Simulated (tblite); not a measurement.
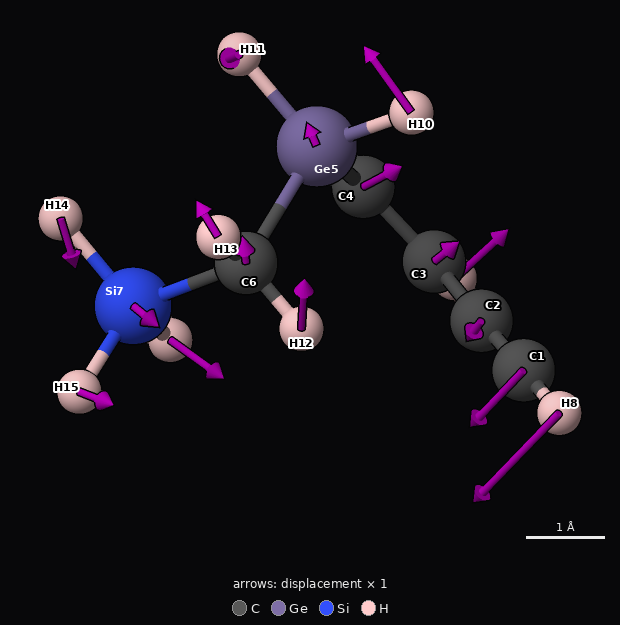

This is a relaxation of C5H9GeSi (multiplicity 2). The starting structure is drawn; purple arrows show the displacements, at their true length. The two geometries are superimposed by the best rigid fit.

A ball-and-stick model, seen at a tilt.

Computed with tblite, GFN2-xTB geometry optimisation, gas phase. 

Question: What did the optimiser do to the structure, and how much energy did it gain?

Answer: An H atom moves most after the best rigid fit: 1.95 Å. Largest moves by element: H 1.95 Å, C 1.26 Å, Si 0.51 Å, Ge 0.35 Å. Among the contacts that change: C–Ge 1.946 → 1.891 Å, Ge–H 1.548 → 1.505 Å, C–Ge 1.952 → 1.987 Å, C–Si 1.865 → 1.896 Å. Among the angles between lasting bonds that change: C–C–Ge 123.5° → 148.7°, C–Ge–C 110.1° → 115.1°, C–C–H 118.7° → 114.4°. Among other motions, groups turn about C–Ge by about 55°. Over 164 geometry steps the energy falls by 6.35 kcal/mol. The run took 1 s on 1 thread of Arm Neoverse V2, on a shared host.
